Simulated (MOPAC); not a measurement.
# C$_{4}$H$_{6}$O$_{2}$: frequency calculation (part 1 of 3)

- system: C$_{4}$H$_{6}$O$_{2}$
- method: PM7, closed shell, dispersion built in (MOPAC 23.2.5)

The geometry was optimised with PM7.

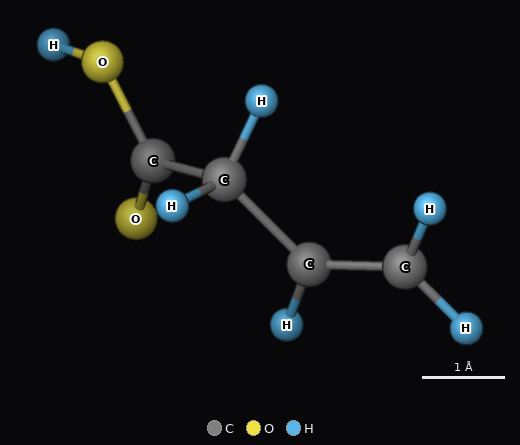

**Figure 1.** The input geometry (ball-and-stick view, seen at a tilt). Bond lengths as drawn: C–C 1.33 to 1.50 Å, C–H 1.08 to 1.12 Å, C–O 1.20 to 1.36 Å and H–O 0.99 Å.

Input file (c4h6o2.mop):
```
PM7 FORCE THERMO(298,398,100) AUX(PRECISION=6) T=10M THREADS=1
frequencies of C4H6O2

C 1.656186 1 -1.210538 1 0.874713 1
C 0.426530 1 -0.718449 1 0.734122 1
C 0.143669 1 0.523204 1 -0.048496 1
C -1.249714 1 0.513293 1 -0.592564 1
O -2.208052 1 -0.116330 1 -0.234257 1
O -1.343126 1 1.387451 1 -1.631432 1
H 2.539141 1 -0.775158 1 0.434305 1
H 1.875093 1 -2.099194 1 1.447865 1
H -0.447461 1 -1.189859 1 1.191939 1
H 0.275027 1 1.422569 1 0.602087 1
H 0.878180 1 0.668245 1 -0.875562 1
H -2.245036 1 1.433766 1 -2.032826 1
```

Launched with:
```bash
mopac c4h6o2.mop
```

The program's output:
```
MOPAC v23.2.5
PM7 CALCULATION RESULTS

 *  PM7        - The PM7 Hamiltonian to be used
 *  FORCE      - FORCE CALCULATION SPECIFIED
 *  THREADS=1  - MULTI-THREADING NOT USED
 *  AUX        - OUTPUT AUXILIARY INFORMATION
 *  THERMO     - THERMODYNAMIC QUANTITIES TO BE CALCULATED
PM7 FORCE THERMO(298,398,100) AUX(PRECISION=6) T=10M THREADS=1
 frequencies of C4H6O2

   ATOM   CHEMICAL          X               Y               Z
  NUMBER   SYMBOL      (ANGSTROMS)     (ANGSTROMS)     (ANGSTROMS)

     1       C          1.65618600  *  -1.21053800  *   0.87471300  *
     2       C          0.42653000  *  -0.71844900  *   0.73412200  *
     3       C          0.14366900  *   0.52320400  *  -0.04849600  *
     4       C         -1.24971400  *   0.51329300  *  -0.59256400  *
     5       O         -2.20805200  *  -0.11633000  *  -0.23425700  *
     6       O         -1.34312600  *   1.38745100  *  -1.63143200  *
     7       H          2.53914100  *  -0.77515800  *   0.43430500  *
     8       H          1.87509300  *  -2.09919400  *   1.44786500  *
     9       H         -0.44746100  *  -1.18985900  *   1.19193900  *
    10       H          0.27502700  *   1.42256900  *   0.60208700  *
    11       H          0.87818000  *   0.66824500  *  -0.87556200  *
    12       H         -2.24503600  *   1.43376600  *  -2.03282600  *

          CARTESIAN COORDINATES

    NO.       ATOM           X           Y           Z

     1         C          1.6562     -1.2105      0.8747
     2         C          0.4265     -0.7184      0.7341
     3         C          0.1437      0.5232     -0.0485
     4         C         -1.2497      0.5133     -0.5926
     5         O         -2.2081     -0.1163     -0.2343
     6         O         -1.3431      1.3875     -1.6314
     7         H          2.5391     -0.7752      0.4343
     8         H          1.8751     -2.0992      1.4479
     9         H         -0.4475     -1.1899      1.1919
    10         H          0.2750      1.4226      0.6021
    11         H          0.8782      0.6682     -0.8756
    12         H         -2.2450      1.4338     -2.0328

           Empirical Formula: C4 H6 O2  =    12 atoms

      MOLECULAR POINT GROUP   :   C1

      RHF CALCULATION, NO. OF DOUBLY OCCUPIED LEVELS = 17

          HEAT OF FORMATION =     -83.350962 KCALS/MOLE

          CARTESIAN COORDINATE DERIVATIVES

   NUMBER  ATOM         X            Y            Z

     1       C     -0.019343     0.022251    -0.023512
     2       C      0.023308    -0.030271    -0.020914
     3       C      0.001437    -0.019812     0.034050
     4       C     -0.005023    -0.038644    -0.045524
     5       O      0.001635     0.051096     0.012493
     6       O      0.007039    -0.002886     0.036826
     7       H     -0.000455     0.008987     0.005210
     8       H     -0.002593    -0.005610     0.015117
     9       H      0.000302     0.006980     0.012526
    10       H     -0.003421     0.002502    -0.023266
    11       H      0.010335     0.006844     0.010294
    12       H     -0.013223    -0.001440    -0.013302

 DIPOLE           X         Y         Z       TOTAL
 POINT-CHG.    -1.591     1.269    -0.787     2.182
 HYBRID         0.554     0.162     0.236     0.623
 SUM           -1.037     1.431    -0.551     1.851

          GRADIENT NORM =   0.12000

          MOLECULAR WEIGHT =   86.09

          ROTATIONAL CONSTANTS IN CM(-1)

          A =    0.30840039   B =    0.06821856   C =    0.05779506

           PRINCIPAL MOMENTS OF INERTIA IN UNITS OF 10**(-40)*GRAM-CM**2

          A =       90.7676   B =      410.3392   C =      484.3451

          ORIENTATION OF MOLECULE IN FORCE CALCULATION

    NO.       ATOM         X         Y         Z

     1          C      -2.5814   -0.8031   -0.4364
     2          C      -1.2495   -0.8031   -0.4364
     3          C      -0.4470    0.4580   -0.4364
     4          C       0.8932    0.2456    0.1933
     5          O       1.5075   -0.7727    0.3632
     6          O       1.4121    1.4418    0.5831
     7          H      -3.1892    0.0877   -0.4223
     8          H      -3.1723   -1.7068   -0.4492
     9          H      -0.6651   -1.7272   -0.4461
    10          H      -0.3046    0.8197   -1.4843
    11          H      -0.9842    1.2912    0.0752
    12          H       2.3042    1.3710    1.0023

    FIRST DERIVATIVES WILL BE USED IN THE CALCULATION OF SECOND DERIVATIVES

          ESTIMATED TIME TO COMPLETE CALCULATION =        0.56 SECONDS

    FOR POINT-GROUP C1   THERE ARE   1 UNIQUE SYMMETRY FUNCTIONS.

 STEP:   1 TIME =     0.01 SECS, INTEGRAL =      0.01 TIME LEFT:    599.98
 STEP:   2 TIME =     0.01 SECS, INTEGRAL =      0.02 TIME LEFT:    599.98
 STEP:   3 TIME =     0.01 SECS, INTEGRAL =      0.02 TIME LEFT:    599.97
 STEP:   4 TIME =     0.01 SECS, INTEGRAL =      0.03 TIME LEFT:    599.96
 STEP:   5 TIME =     0.01 SECS, INTEGRAL =      0.04 TIME LEFT:    599.95
 STEP:   6 TIME =     0.01 SECS, INTEGRAL =      0.05 TIME LEFT:    599.95
 STEP:   7 TIME =     0.01 SECS, INTEGRAL =      0.05 TIME LEFT:    599.94
 STEP:   8 TIME =     0.01 SECS, INTEGRAL =      0.06 TIME LEFT:    599.93
 STEP:   9 TIME =     0.01 SECS, INTEGRAL =      0.07 TIME LEFT:    599.92
 STEP:  10 TIME =     0.01 SECS, INTEGRAL =      0.08 TIME LEFT:    599.91
 STEP:  11 TIME =     0.01 SECS, INTEGRAL =      0.09 TIME LEFT:    599.91
 STEP:  12 TIME =     0.01 SECS, INTEGRAL =      0.09 TIME LEFT:    599.90
 STEP:  13 TIME =     0.01 SECS, INTEGRAL =      0.10 TIME LEFT:    599.89
 STEP:  14 TIME =     0.01 SECS, INTEGRAL =      0.11 TIME LEFT:    599.88
 STEP:  15 TIME =     0.01 SECS, INTEGRAL =      0.12 TIME LEFT:    599.88
 STEP:  16 TIME =     0.01 SECS, INTEGRAL =      0.12 TIME LEFT:    599.87
 STEP:  17 TIME =     0.00 SECS, INTEGRAL =      0.12 TIME LEFT:    599.87
 STEP:  18 TIME =     0.01 SECS, INTEGRAL =      0.13 TIME LEFT:    599.86
 STEP:  19 TIME =     0.01 SECS, INTEGRAL =      0.14 TIME LEFT:    599.85
 STEP:  20 TIME =     0.00 SECS, INTEGRAL =      0.14 TIME LEFT:    599.85
 STEP:  21 TIME =     0.00 SECS, INTEGRAL =      0.14 TIME LEFT:    599.85
 STEP:  22 TIME =     0.00 SECS, INTEGRAL =      0.14 TIME LEFT:    599.85
 STEP:  23 TIME =     0.01 SECS, INTEGRAL =      0.15 TIME LEFT:    599.84
 STEP:  24 TIME =     0.00 SECS, INTEGRAL =      0.15 TIME LEFT:    599.84
 STEP:  25 TIME =     0.00 SECS, INTEGRAL =      0.15 TIME LEFT:    599.84
 STEP:  26 TIME =     0.01 SECS, INTEGRAL =      0.16 TIME LEFT:    599.84
 STEP:  27 TIME =     0.01 SECS, INTEGRAL =      0.16 TIME LEFT:    599.83
 STEP:  28 TIME =     0.01 SECS, INTEGRAL =      0.17 TIME LEFT:    599.82
 STEP:  29 TIME =     0.01 SECS, INTEGRAL =      0.18 TIME LEFT:    599.81
 STEP:  30 TIME =     0.01 SECS, INTEGRAL =      0.19 TIME LEFT:    599.80
 STEP:  31 TIME =     0.00 SECS, INTEGRAL =      0.19 TIME LEFT:    599.80
 STEP:  32 TIME =     0.00 SECS, INTEGRAL =      0.19 TIME LEFT:    599.80
 STEP:  33 TIME =     0.01 SECS, INTEGRAL =      0.20 TIME LEFT:    599.80
 STEP:  34 TIME =     0.01 SECS, INTEGRAL =      0.20 TIME LEFT:    599.79
 STEP:  35 TIME =     0.01 SECS, INTEGRAL =      0.21 TIME LEFT:    599.78
 STEP:  36 TIME =     0.01 SECS, INTEGRAL =      0.22 TIME LEFT:    599.77

(To convert to Hartree/Bohr^2, multiply by (10^(-21) x N x a0^2)/(4.184 x 627.51) =  0.0642)

           FORCE MATRIX IN MILLIDYNES/ANGSTROM

                  C  1       C  2       C  3       C  4       O  5       O  6
 ------------------------------------------------------------------------------
     C    1  18.283521
     C    2  12.951214  19.185439
     C    3   0.905127   3.729766  12.298956
     C    4   0.078884   0.760801   3.440898  18.792383
     O    5   0.028724   0.055868   1.013594  12.380254  14.367292
     O    6   0.037520   0.062338   1.035098   4.827263   1.812693   8.959459
     H    7   3.572146   0.807879   0.084584   0.024093   0.009393   0.013783
     H    8   3.563315   0.812045   0.135350   0.025503   0.008824   0.010557
     H    9   0.799763   3.427894   0.676322   0.116508   0.045357   0.022109
     H   10   0.025137   0.711321   3.192959   0.787435   0.061204   0.046527
     H   11   0.024268   0.695832   3.236615   0.771844   0.056660   0.054860
     H   12   0.009950   0.021891   0.115974   1.197622   0.189680   3.795251

                  H  7       H  8       H  9       H 10       H 11       H 12
 ------------------------------------------------------------------------------
     H    7   4.315020
     H    8   0.465811   4.310635
     H    9   0.141350   0.068071   4.316982
     H   10   0.014919   0.018203   0.015789   4.149486
     H   11   0.020404   0.008394   0.037541   0.436868   4.195248
     H   12   0.003487   0.002809   0.005043   0.012602   0.011436   4.462737

          HEAT OF FORMATION =     -83.350962 KCALS/MOLE

          ZERO POINT ENERGY      55.448 KCAL/MOL

           NORMAL COORDINATE ANALYSIS (Total motion = 1 Angstrom)

   Root No.       1         2         3         4         5         6         7         8

                 1 A       2 A       3 A       4 A       5 A       6 A       7 A       8 A

                  21.5      69.6     205.9     387.6     417.7     483.3     537.2     592.8

           1   -0.0028   -0.0215   -0.0306    0.0699   -0.0024   -0.0079   -0.0053    0.0114
           2   -0.0284    0.0201    0.0501    0.0523   -0.0248    0.0032   -0.0055    0.0055
           3   -0.0595   -0.0615   -0.0033    0.0045    0.0027    0.0035   -0.0076    0.0086
           4   -0.0027   -0.0213   -0.0294    0.0673   -0.0034   -0.0068   -0.0050    0.0100
           5    0.0004   -0.0082   -0.0230   -0.0318    0.0771   -0.0190    0.0071   -0.0001
           6    0.0072    0.0919   -0.0402    0.0180    0.0078   -0.0037    0.0214   -0.0358
           7   -0.0323    0.0004    0.0034   -0.0020    0.0163   -0.0163    0.0183   -0.0190
           8    0.0190   -0.0220   -0.0468    0.0030    0.0494   -0.0045   -0.0088    0.0119
           9    0.0852    0.0124    0.0341    0.0217    0.0002   -0.0087    0.0201    0.0060
          10   -0.0019    0.0127    0.0152   -0.0047    0.0200    0.0198    0.0106   -0.0522
          11    0.0052   -0.0028   -0.0274   -0.0123   -0.0469    0.0116    0.0028   -0.0159
          12    0.0152   -0.0078    0.0146   -0.0129   -0.0201   -0.0740    0.0349    0.0689
          13   -0.0169    0.0436    0.0775   -0.0428    0.0330    0.0062   -0.0151    0.0261
          14   -0.0036    0.0096    0.0131   -0.0332   -0.0320    0.0201   -0.0220    0.0154
          15    0.0163   -0.0444    0.0225   -0.0135    0.0228    0.0294   -0.0278   -0.0186
          16    0.0491   -0.0158   -0.0371   -0.0586   -0.0567    0.0219    0.0047    0.0121
          17    0.0060    0.0007    0.0127    0.0069   -0.0172   -0.0101    0.0277   -0.0168
          18   -0.0537    0.0188   -0.0246   -0.0206   -0.0246    0.0007   -0.0295   -0.0318
          19   -0.0227   -0.0040    0.0219    0.1468   -0.0905    0.0119   -0.0199    0.0228
          20   -0.0421    0.0348    0.0852    0.1079   -0.0872    0.0182   -0.0183    0.0171
          21   -0.0635   -0.2477    0.0947   -0.0243   -0.0404   -0.0327    0.1103   -0.1665
          22    0.0175   -0.0390   -0.0857   -0.0066    0.0908   -0.0303    0.0099    0.0014
          23   -0.0408    0.0310    0.0878    0.1058   -0.0893    0.0180   -0.0141    0.0098
          24   -0.1162   -0.0120   -0.0684    0.0187    0.0397    0.0450   -0.1546    0.2301
          25    0.0169   -0.0402   -0.0650    0.0573    0.0192   -0.0108   -0.0075    0.0169
          26    0.0127   -0.0220   -0.0408   -0.0314    0.0823   -0.0189    0.0042    0.0044
          27    0.0086    0.2763   -0.1327    0.0427    0.0381    0.0231   -0.0508    0.0391
          28   -0.0853   -0.0152   -0.0011   -0.0601    0.0026   -0.1406    0.0743    0.0779
          29    0.1176   -0.0788    0.0084    0.0744    0.0967    0.0928   -0.0943    0.0321
          30    0.1119   -0.0097    0.0502    0.0420    0.0181    0.0155   -0.0087    0.0244
          31   -0.0338    0.0191    0.0053   -0.0171    0.0724   -0.0021    0.0209   -0.0623
          32   -0.0399    0.0107   -0.0657   -0.0455    0.0546   -0.0667    0.0408    0.0034
          33    0.1802   -0.0203    0.0744    0.0923    0.0558    0.1209   -0.0692   -0.0307
          34    0.0703   -0.0077   -0.0240   -0.0659   -0.0813   -0.1404   -0.1345   -0.0686
          35   -0.0021    0.0145    0.0763    0.0738    0.0712   -0.0982    0.0422   -0.0592
          36   -0.1004    0.0040   -0.0461   -0.0028    0.0300    0.3372    0.2622    0.1364

   Root No.       9        10        11        12        13        14        15        16

                 9 A      10 A      11 A      12 A      13 A      14 A      15 A      16 A

                 608.9     913.9     942.7    1012.2    1043.1    1089.1    1127.5    1156.7

           1   -0.0261   -0.0036    0.0165    0.0039   -0.0140    0.0001   -0.0090   -0.0041
           2   -0.0095    0.0069    0.0447    0.0021   -0.0454   -0.0043    0.0107    0.0039
           3    0.0075    0.0092   -0.0010   -0.0065    0.0048   -0.0762   -0.0121   -0.0134
           4   -0.0224   -0.0014    0.0123    0.0025   -0.0101   -0.0006   -0.0030   -0.0005
           5   -0.0038    0.0018    0.0253    0.0027    0.0110    0.0039   -0.0238   -0.0119
           6   -0.0408   -0.0078    0.0052   -0.0617    0.0048    0.0298    0.0184    0.0301
           7    0.0350    0.0223    0.0316   -0.0129    0.0803    0.0123    0.0027   -0.0054
           8   -0.0266   -0.0138   -0.0615    0.0003   -0.0052   -0.0039    0.0193    0.0103
           9    0.0086   -0.0526    0.0279    0.0571    0.0212   -0.0116   -0.0088    0.0017
          10    0.0523   -0.0182   -0.0226    0.0150   -0.0191   -0.0112    0.0340    0.0024
          11    0.0157   -0.0043    0.0114    0.0094    0.0154   -0.0043    0.0353   -0.0102
          12    0.0073    0.0349   -0.0157   -0.0331   -0.0101    0.0131    0.0086   -0.0309
          13   -0.0305    0.0010   -0.0182   -0.0049   -0.0223    0.0000   -0.0119    0.0070
          14   -0.0352    0.0017    0.0286    0.0048    0.0376    0.0010    0.0250   -0.0156
          15   -0.0138   -0.0084   -0.0039    0.0050   -0.0062   -0.0027   -0.0012    0.0055
          16    0.0037    0.0050   -0.0108   -0.0070   -0.0190    0.0006    0.0006   -0.0045
          17    0.0511    0.0061   -0.0154   -0.0113   -0.0287    0.0052   -0.0705    0.0277
          18    0.0135   -0.0027   -0.0061   -0.0003   -0.0124   -0.0009   -0.0073    0.0036
          19   -0.0415   -0.0444   -0.1654    0.0015    0.1270    0.0176   -0.0576   -0.0247
          20   -0.0192   -0.0274   -0.1014   -0.0030    0.0710    0.0041   -0.0299   -0.0131
          21   -0.1499    0.1201   -0.0367    0.1673   -0.0255    0.3017    0.0356    0.0383
          22   -0.0137    0.0339    0.2162    0.0107   -0.1689   -0.0172    0.0186    0.0003
          23   -0.0222   -0.0205   -0.1073   -0.0031    0.0746    0.0040   -0.0151   -0.0026
          24    0.2175   -0.1249    0.0299    0.0390   -0.0205    0.3047    0.0422    0.0400
          25   -0.0424   -0.0357   -0.0662    0.0015    0.0116    0.0036   -0.0222   -0.0200
          26   -0.0184   -0.0240   -0.0318   -0.0033    0.0215    0.0060   -0.0290   -0.0200
          27    0.0239    0.2374   -0.0697    0.3229   -0.0090   -0.0344   -0.0478   -0.0607
          28    0.0245   -0.0149    0.0123    0.1106    0.1383   -0.0967    0.1059    0.2769
          29    0.0499    0.1876   -0.0507   -0.1117    0.0616    0.0025    0.0535    0.1566
          30    0.0385    0.0319    0.0153    0.0115    0.0480   -0.0182    0.0261    0.0877
          31    0.0271   -0.0260    0.0170   -0.0309    0.1190    0.0732   -0.1362   -0.1925
          32   -0.0702   -0.1197   -0.0565    0.0608    0.0049    0.0108   -0.0728   -0.0612
          33    0.0805    0.1067    0.0346   -0.0908    0.0693    0.0427   -0.0199   -0.0888
          34    0.0098    0.0036   -0.0048   -0.0065   -0.0127    0.0016   -0.0232    0.0095
          35    0.1170   -0.0070   -0.1001   -0.0075   -0.0874   -0.0236    0.3199   -0.1565
          36    0.0010   -0.0005   -0.0114    0.0028   -0.0159   -0.0028    0.0257   -0.0129

   Root No.      17        18        19        20        21        22        23        24

                17 A      18 A      19 A      20 A      21 A      22 A      23 A      24 A

                1221.1    1253.8    1295.9    1340.0    1367.2    1391.4    1882.5    2020.6
```

The MOPAC run behind this (12 atoms in its input) needed 0.32 s on one thread of Arm Neoverse N1. The host was shared with other jobs.
